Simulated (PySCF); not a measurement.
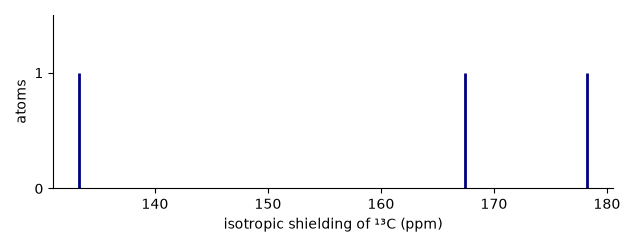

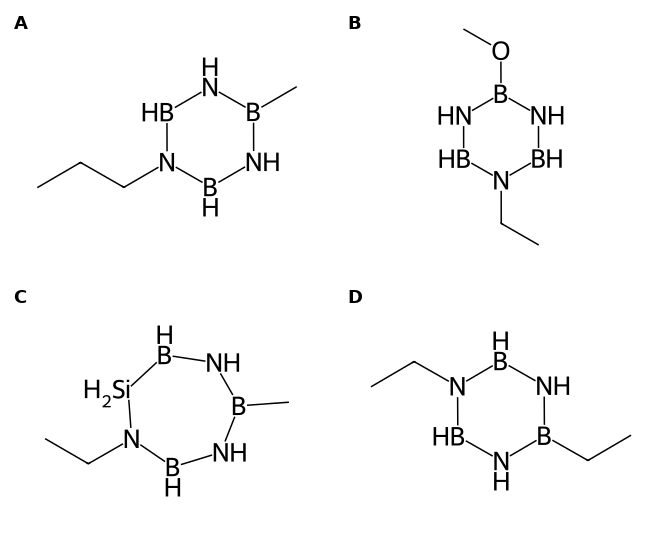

The sticks are computed shieldings of one of the molecules, for one fixed geometry (GFN2-xTB) with near-equal lines merged to their mean. Low shielding means a high chemical shift. Method: GIAO PBE0/pcSseg-1 NMR shielding, non-relativistic, gas phase (PySCF 2.14.0).

Question: Match the spectrum to a structure.

Answer: C, `CCN1BNB(C)NB[SiH2]1`. Its 3 C atoms give lines at 133.2, 167.4, 178.3 ppm.

The geometry is semi-empirical. Around B, Si such bond lengths and angles can be off by a tenth of an ångström or more and by several degrees, and values that hang on the shape move with them.

Time and hardware: 4 timed runs behind this (PBE0/pcSseg-1 NMR shielding; inputs of 22 to 24 atoms) took 46 to 64 s of wall time each, on one thread of Arm Neoverse V1. The hosts were shared, so the times are rough.
